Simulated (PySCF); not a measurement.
C₂H₇Al₂Cl₂F

```xyz
14

C    -2.4374   -0.1350    0.5695
C    -1.2517   -0.3458   -0.3918
Al    0.1820    0.6638    0.5349
Cl    1.5315   -0.6887    1.6726
Al    3.1593   -0.1734    0.3217
F     4.4906    0.4614    1.0525
Cl    1.9029    1.3416   -0.6502
H    -2.6305    0.9288    0.7080
H    -3.3502   -0.6032    0.2034
H    -2.2101   -0.5512    1.5513
H    -1.5406    0.0316   -1.3818
H    -1.1056   -1.4261   -0.5299
H    -0.0678    1.8106    1.5349
H     3.3268   -1.3149   -0.6572
```

Geometry: GFN2-xTB.

All numbers below come from PySCF 2.14.0, CAM-B3LYP/def2-SVPD, SCF density, gas phase.

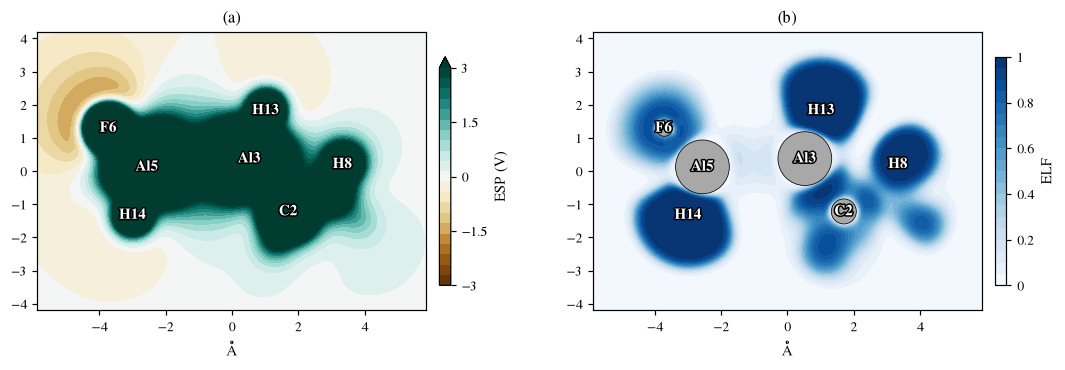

Figure 1. (a) molecular electrostatic potential; (b) electron localisation function on the plane of atoms F6, Al5 and H14. Grey discs cover the atomic cores in the ELF map.

Question: What do the fields say about this system?

Answer: Atoms in the plane: C, Al, F and H.
Al–F (1.65 Å): the ELF peaks at about 0.85 in the valence shell of F, 0.6 Å from its nucleus, and is about 0.30 at the midpoint.
C–Al (1.98 Å): the ELF peaks at about 0.95 between the atoms: a polar covalent bond.
Al–H (1.51 Å): the ELF climbs to about 1 towards the hydrogen.
The ELF also peaks beside F6, away from the bonds: lone-pair regions.
In this plane, outside the dense part of the molecule, the potential is most negative (−1.5 V) near F6.

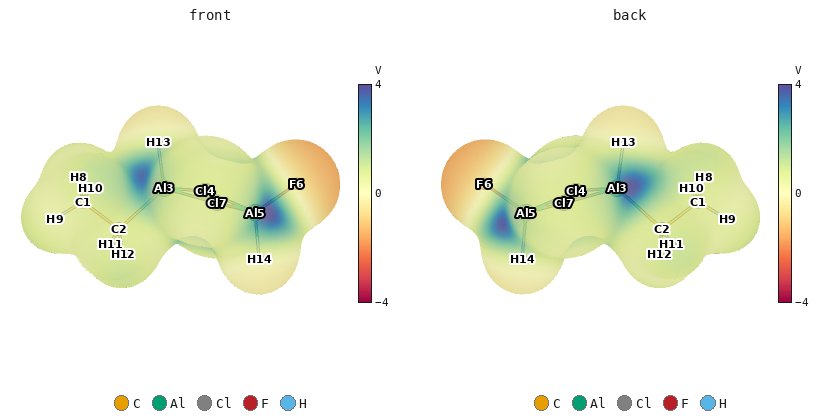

Figure 2. The electrostatic potential painted on the density surface at 0.004 e/bohr³, seen from the front and from behind; red is negative and blue positive.

Question: Which sites attract a positive test charge, and which a negative one?

Answer: A positive charge is drawn to the negative regions and a negative charge to the positive ones. The most negative region (about −1.5 V) lies over F6, the most positive (about +3.7 V) over Al3 and Al5.

Run time: the TDDFT CAM-B3LYP/def2-SVPD run behind this (14 atoms in its input) needed 1.8 min (wall time) on one thread of Arm Neoverse N1, with a peak memory of 1 GiB. The host was shared, so the time is rough.
